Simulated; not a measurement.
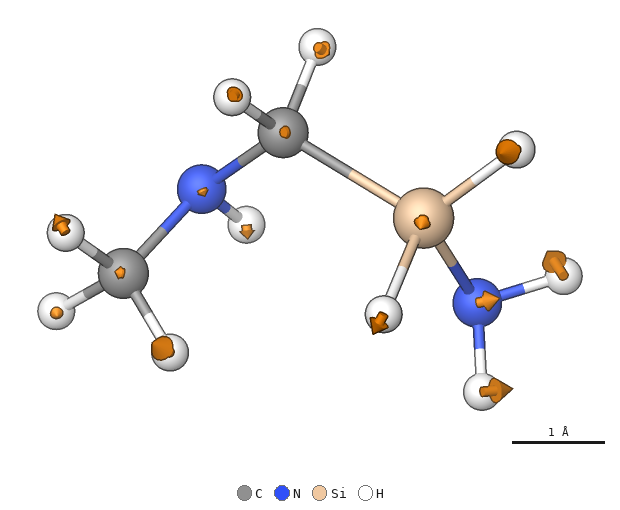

This is a relaxation of C2H10N2Si. The starting structure is drawn; orange arrows show the displacements, at their true length. The two geometries are superimposed by the best rigid fit.

A ball-and-stick model, seen at a tilt.

The run was meant to prepare an end point of a later path (inversion) calculation, from a guessed geometry; whether the relaxed structure still is that end point isn't judged here.

Theory: RKS CAM-B3LYP/6-31G.

Input
```yaml
crystal:
  periodic: [false, false, false]
  atoms:
    - { symbol: C, position_ang: [-1.4235, 0.8501, 0.9859] }
    - { symbol: "N", position_ang: [-0.0836, 1.1452, 0.6284] }
    - { symbol: C, position_ang: [0.7619, -0.0232, 0.801] }
    - { symbol: Si, position_ang: [0.7843, -1.2981, -0.5691] }
    - { symbol: "N", position_ang: [0.5767, -0.5476, -2.1005] }
    - { symbol: H, position_ang: [-2.0389, 1.8435, 0.889] }
    - { symbol: H, position_ang: [-1.5402, 0.5506, 2.0121] }
    - { symbol: H, position_ang: [-1.8998, 0.1813, 0.3002] }
    - { symbol: H, position_ang: [0.0004, 1.5307, -0.2768] }
    - { symbol: H, position_ang: [0.6166, -0.4937, 1.8117] }
    - { symbol: H, position_ang: [1.8149, 0.3481, 0.8628] }
    - { symbol: H, position_ang: [-0.4864, -2.1317, -0.408] }
    - { symbol: H, position_ang: [1.8816, -2.1158, -0.6114] }
    - { symbol: H, position_ang: [1.37213, -0.8112, -2.65533] }
    - { symbol: H, position_ang: [-0.23128, -0.94061, -2.57016] }
basis:
  gaussian: { orbitals: "6-31G" }
hamiltonian:
  xc: cam_b3lyp
relax:
  f_tol: 0.015
  max_steps: 40
```

Launched with:
```bash
dft run input.yaml --threads 1 --pin off --max-ram 2048MiB --backend cpu --events-out ev --progress --plain --runs-dir out
```

Q: Atoms of which element are displaced furthest, and by how much?

A: Hydrogen: up to 0.55 Å, against 0.28 Å for nitrogen.

Q: What did the optimiser do to the structure, and how much energy did it gain?

A: The largest move after the best rigid fit is that of H14, 0.55 Å. By element the largest moves are H 0.55 Å, N 0.28 Å, Si 0.19 Å, C 0.11 Å. Some distances before and after: Si4–H13 1.369 → 1.509 Å, C1–H6 1.173 → 1.093 Å, C3–Si4 1.872 → 1.925 Å, Si4–N5 1.718 → 1.766 Å. Among the angles between lasting bonds that change: Si4–N5–H14 106.4° → 123.6°, Si4–N5–H15 109.9° → 121.9°, H14–N5–H15 105.9° → 114.0°. After 12 accepted moves (13 points after the start) the energy has fallen by 25.2 kcal/mol. Largest force component: 3.7 eV/Å at the start, 0.013 eV/Å at the end. The line search rejected the trial step at point 3 of the run, counted from 0.

The CAM-B3LYP/6-31G relaxation behind this (15 atoms in its input) took 3.1 min on one thread of AMD EPYC (Zen 3), with a peak memory of 0.21 GiB. The host was shared, and the program was a development build.
